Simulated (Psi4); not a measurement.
## Single-point calculation of B2H4F (charge −1) (part 1 of 2)

B2H4F, charge −1, SMILES B[BH2-]F, computed with MP2/CBS, RHF (Psi4 1.11).

The geometry comes from this level: GFN2-xTB.

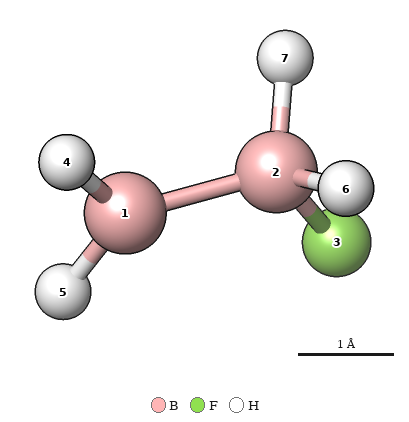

Fig. 1: The structure (ball-and-stick view, seen at a tilt; atoms are numbered from 1 in the order of the input). Bond lengths as drawn: B–B 1.68 Å, B–F 1.48 Å and B–H 1.19 to 1.24 Å.

**Input file (input.in)**
```
memory 1.6 GB

molecule {
  -1 1
  B     -1.05350342    -1.03383137    -1.14630787
  B      0.69704438     0.74120728     0.82157733
  F      3.46520969     0.41022175     0.56502811
  H     -3.31250092    -0.92262099    -1.11289751
  H     -0.31273078    -2.50222416    -2.69159361
  H      0.21163043     0.28419591     3.06014690
  H      0.30483172     3.02307047     0.50406555
  units bohr
  no_reorient
  no_com
}

set {
  freeze_core true
}

e_tot, wfn = energy("mp2/aug-cc-pv[dt]z", return_wfn=True)
```

Run as:
```bash
psi4 -n 1 input.in input.out
```

**Output**
```
Psi4 1.11 release

  //>>>>>>>>>>>>>>>>>>>>>>>>>>>>>>>>>>>//
  //          CBS Computations         //
  //<<<<<<<<<<<<<<<<<<<<<<<<<<<<<<<<<<<//

    -----------------------------------------------------------------------
                               Psi4 1.11 release

    h
    h
    h

    -----------------------------------------------------------------------

    Memory:     1.5 GiB
    Threads:    1
                ecpint, einsums, f̶o̶r̶t̶e̶, gauxc, gcp, g̶d̶m̶a̶, geometric, g̶p̶u̶_̶d̶f̶c̶c̶,
                i̶n̶t̶e̶g̶r̶a̶t̶o̶r̶x̶x̶, i̶p̶i̶, libefp, m̶d̶i̶, m̶p̶2̶d̶, m̶r̶c̶c̶, ooo,
                o̶p̶e̶n̶f̶e̶r̶m̶i̶o̶n̶p̶s̶i̶4̶, pcmsolver, p̶s̶i̶4̶f̶o̶c̶k̶c̶i̶, p̶s̶i̶x̶a̶s̶,
                p̶y̶e̶i̶n̶s̶u̶m̶s̶, r̶e̶s̶p̶, s̶i̶m̶i̶n̶t̶, s̶n̶s̶m̶p̶2̶,
                v̶2̶r̶d̶m̶_̶c̶a̶s̶s̶c̶f̶

    SCF Algorithm Type (re)set to DF.

   => Loading Basis Set <=

    Name: AUG-CC-PVTZ
    Role: ORBITAL
    Keyword: BASIS

         ---------------------------------------------------------
                                   SCF
                              RHF Reference
                        1 Threads,   1525 MiB Core
         ---------------------------------------------------------

  ==> Geometry <==

    Molecular point group: c1
    Full point group: C1

    Geometry (in Bohr), charge = -1, multiplicity = 1:

       Center              X                  Y                   Z               Mass
    ------------   -----------------  -----------------  -----------------  -----------------
         B           -1.053503420000    -1.033831370000    -1.146307870000    11.009305360000
         B            0.697044380000     0.741207280000     0.821577330000    11.009305360000
         F            3.465209690000     0.410221750000     0.565028110000    18.998403162730
         H           -3.312500920000    -0.922620990000    -1.112897510000     1.007825032230
         H           -0.312730780000    -2.502224160000    -2.691593610000     1.007825032230
         H            0.211630430000     0.284195910000     3.060146900000     1.007825032230
         H            0.304831720000     3.023070470000     0.504065550000     1.007825032230

  Running in c1 symmetry.

  Rotational constants: A =      1.12158  B =      0.20471  C =      0.18046 [cm^-1]
  Rotational constants: A =  33624.15568  B =   6137.07145  C =   5410.01907 [MHz]
  Nuclear repulsion =   54.246339671864014

  Charge       = -1
  Multiplicity = 1
  Electrons    = 24
  Nalpha       = 12
  Nbeta        = 12

  ==> Algorithm <==

  SCF Algorithm Type is DF.
  DIIS enabled.
  MOM disabled.
  Fractional occupation disabled.
  Guess Type is SAD.
  Energy threshold   = 1.00e-08
  Density threshold  = 1.00e-08
  Integral threshold = 1.00e-12

  ==> Primary Basis <==

  Basis Set: AUG-CC-PVTZ
    Blend: AUG-CC-PVTZ
    Number of shells: 78
    Number of basis functions: 230
    Number of Cartesian functions: 265
    Spherical Harmonics?: true
    Max angular momentum: 3

   => Loading Basis Set <=

    Name: (AUG-CC-PVTZ AUX)
    Role: JKFIT
    Keyword: DF_BASIS_SCF

  ==> Integral Setup <==

  DFHelper Memory: AOs need 0.207 GiB; user supplied 1.118 GiB.
  SCF_SUBTYPE=INCORE selected. In-core MEM_DF algorithm will be used.
  Using in-core AOs.

  ==> MemDFJK: Density-Fitted J/K Matrices <==

    J tasked:                   Yes
    K tasked:                   Yes
    wK tasked:                   No
    Memory [MiB]:              1144
    Algorithm:                 Core
    Schwarz Cutoff:           1E-12
    Mask sparsity (%):       0.5444
    Fitting Condition:        1E-10

   => Auxiliary Basis Set <=

  Basis Set: (AUG-CC-PVTZ AUX)
    Blend: AUG-CC-PVTZ-JKFIT
    Number of shells: 146
    Number of basis functions: 496
    Number of Cartesian functions: 613
    Spherical Harmonics?: true
    Max angular momentum: 4

  Minimum eigenvalue in the overlap matrix is 1.8643023810E-05.
  Reciprocal condition number of the overlap matrix is 1.6425327117E-06.
    Using symmetric orthogonalization.

  ==> Pre-Iterations <==

  SCF Guess: Superposition of Atomic Densities via on-the-fly atomic UHF (no occupation information).

   -------------------------
    Irrep   Nso     Nmo
   -------------------------
     A        230     230
   -------------------------
    Total     230     230
   -------------------------

  ==> Iterations <==

                           Total Energy        Delta E     RMS |[F,P]|

   @DF-RHF iter SAD:  -149.92107396812463   -1.49921e+02   0.00000e+00
   @DF-RHF iter   1:  -151.07422678545845   -1.15315e+00   1.92807e-03 DIIS/ADIIS
   @DF-RHF iter   2:  -151.17385619217575   -9.96294e-02   1.08529e-03 DIIS/ADIIS
   @DF-RHF iter   3:  -151.19408531391744   -2.02291e-02   1.78602e-04 DIIS/ADIIS
   @DF-RHF iter   4:  -151.19564200925441   -1.55670e-03   6.72507e-05 DIIS
   @DF-RHF iter   5:  -151.19599793297732   -3.55924e-04   1.51109e-05 DIIS
   @DF-RHF iter   6:  -151.19602309069654   -2.51577e-05   3.94600e-06 DIIS
   @DF-RHF iter   7:  -151.19602496533122   -1.87463e-06   7.86544e-07 DIIS
   @DF-RHF iter   8:  -151.19602501837701   -5.30458e-08   1.72817e-07 DIIS
   @DF-RHF iter   9:  -151.19602502110951   -2.73249e-09   4.06739e-08 DIIS
   @DF-RHF iter  10:  -151.19602502125468   -1.45178e-10   7.26154e-09 DIIS
  Energy and wave function converged.

  ==> Post-Iterations <==

    Orbital Energies [Eh]
    ---------------------

    Doubly Occupied:

       1A    -25.997301     2A     -7.380847     3A     -7.340760
       4A     -1.286091     5A     -0.531712     6A     -0.456792
       7A     -0.385409     8A     -0.384466     9A     -0.339581
      10A     -0.280042    11A     -0.199243    12A     -0.170956

    Virtual:

      13A      0.124411    14A      0.143992    15A      0.145896
      16A      0.153744    17A      0.160677    18A      0.162088
      19A      0.166054    20A      0.180161    21A      0.193779
      22A      0.206958    23A      0.246833    24A      0.262177
      25A      0.289804    26A      0.316679    27A      0.322746
      28A      0.324347    29A      0.331529    30A      0.343975
      31A      0.351951    32A      0.363642    33A      0.365493
      34A      0.384126    35A      0.394805    36A      0.397601
      37A      0.425968    38A      0.431176    39A      0.455285
      40A      0.466313    41A      0.470783    42A      0.483323
      43A      0.502567    44A      0.510692    45A      0.532441
      46A      0.540152    47A      0.542802    48A      0.559381
      49A      0.561313    50A      0.581619    51A      0.586717
      52A      0.587706    53A      0.590590    54A      0.618597
      55A      0.621693    56A      0.672075    57A      0.683562
      58A      0.692903    59A      0.744141    60A      0.753633
      61A      0.760169    62A      0.780143    63A      0.801370
      64A      0.840802    65A      0.843336    66A      0.870603
      67A      0.905527    68A      0.906369    69A      0.940421
      70A      0.946759    71A      0.963712    72A      0.985859
      73A      0.990111    74A      0.998006    75A      1.015006
      76A      1.031357    77A      1.047794    78A      1.078726
      79A      1.083472    80A      1.130861    81A      1.146181
      82A      1.146309    83A      1.170568    84A      1.172766
      85A      1.181711    86A      1.191622    87A      1.239287
      88A      1.242116    89A      1.272660    90A      1.287877
      91A      1.307940    92A      1.317196    93A      1.317365
      94A      1.338924    95A      1.351480    96A      1.374785
      97A      1.392495    98A      1.406784    99A      1.408985
     100A      1.427188   101A      1.431183   102A      1.456565
     103A      1.463157   104A      1.479551   105A      1.496713
     106A      1.512740   107A      1.517939   108A      1.559147
     109A      1.578360   110A      1.606030   111A      1.658827
     112A      1.660559   113A      1.661185   114A      1.692603
     115A      1.698307   116A      1.710752   117A      1.767521
     118A      1.819408   119A      1.853256   120A      1.854340
     121A      1.922146   122A      1.924550   123A      1.945169
     124A      1.982696   125A      1.988055   126A      2.036073
     127A      2.072757   128A      2.102257   129A      2.111350
     130A      2.146621   131A      2.249960   132A      2.269365
     133A      2.319702   134A      2.329351   135A      2.401402
     136A      2.421180   137A      2.436810   138A      2.495765
     139A      2.530775   140A      2.555944   141A      2.588197
     142A      2.591710   143A      2.613101   144A      2.661134
     145A      2.703152   146A      2.723785   147A      2.781461
     148A      2.782900   149A      2.861691   150A      2.867535
     151A      2.905669   152A      2.963049   153A      2.980865
     154A      2.999576   155A      3.051457   156A      3.115550
     157A      3.165443   158A      3.192222   159A      3.263286
     160A      3.280974   161A      3.297118   162A      3.355952
     163A      3.407906   164A      3.433752   165A      3.496686
     166A      3.536536   167A      3.553055   168A      3.570867
     169A      3.608894   170A      3.768477   171A      3.768688
     172A      3.904963   173A      3.960444   174A      3.995012
     175A      4.014950   176A      4.048469   177A      4.155916
     178A      4.174152   179A      4.227825   180A      4.367865
     181A      4.391554   182A      4.410436   183A      4.477558
     184A      4.541097   185A      4.571260   186A      4.596929
     187A      4.612222   188A      4.725199   189A      4.766234
     190A      4.841548   191A      4.875308   192A      4.992093
     193A      5.010345   194A      5.011438   195A      5.040557
     196A      5.060202   197A      5.078877   198A      5.120663
     199A      5.161966   200A      5.198258   201A      5.244540
     202A      5.253711   203A      5.343729   204A      5.353732
     205A      5.428652   206A      5.467396   207A      5.654502
     208A      5.678457   209A      5.726358   210A      5.746194
     211A      5.776064   212A      5.898678   213A      6.134778
     214A      6.195119   215A      6.688623   216A      9.216669
     217A      9.219426   218A      9.381105   219A      9.399118
     220A      9.553052   221A      9.636634   222A      9.663549
     223A      9.781175   224A      9.785765   225A      9.862855
     226A      9.890503   227A      9.989450   228A     12.909064
     229A     14.344260   230A     16.453683

    Final Occupation by Irrep:
              A
    DOCC [    12 ]
    NA   [    12 ]
    NB   [    12 ]

  @DF-RHF Final Energy:  -151.19602502125468

   => Energetics <=

    Nuclear Repulsion Energy =             54.2463396718640141
    One-Electron Energy =                -321.3783317439203984
    Two-Electron Energy =                 115.9359670508016933
    Total Energy =                       -151.1960250212546839

Computation Completed

Properties will be evaluated at   0.000000,   0.000000,   0.000000 [a0]

Properties computed using the SCF density matrix

 Multipole Moments:

 ------------------------------------------------------------------------------------
     Multipole            Electronic (a.u.)      Nuclear  (a.u.)        Total (a.u.)
 ------------------------------------------------------------------------------------

 L = 1.  Multiply by 2.5417464519 to convert [e a0] to [Debye]
 Dipole X            :        -27.4051388           26.2958225           -1.1093163
 Dipole Y            :         -2.5889195            2.1112965           -0.4776230
 Dipole Z            :         -3.7723223            3.2213216           -0.5510006
 Magnitude           :                                                    1.3275195

 ------------------------------------------------------------------------------------

	total time  =          2 seconds =       0.03 minutes

  //>>>>>>>>>>>>>>>>>>>>>>>>>>>>>>>>>>>//
  //               DFMP2               //
  //<<<<<<<<<<<<<<<<<<<<<<<<<<<<<<<<<<<//

   => Loading Basis Set <=

    Name: (AUG-CC-PVTZ AUX)
    Role: RIFIT
    Keyword: DF_BASIS_MP2

	 --------------------------------------------------------
	                          DF-MP2
	      2nd-Order Density-Fitted Moller-Plesset Theory
	              RMP2 Wavefunction,   1 Threads

	 --------------------------------------------------------

   => Auxiliary Basis Set <=

  Basis Set: (AUG-CC-PVTZ AUX)
    Blend: AUG-CC-PVTZ-RI
    Number of shells: 140
    Number of basis functions: 502
    Number of Cartesian functions: 628
    Spherical Harmonics?: true
    Max angular momentum: 4

	 --------------------------------------------------------
	                 NBF =   230, NAUX =   502
	 --------------------------------------------------------
	   CLASS    FOCC     OCC    AOCC    AVIR     VIR    FVIR
	   PAIRS       3      12       9     218     218       0
	 --------------------------------------------------------
```

Run time: the Psi4 run behind this (7 atoms in its input) needed 6.6 s (wall time) on one thread of Intel Xeon Platinum 8559C (Emerald Rapids). The host was shared with other jobs.
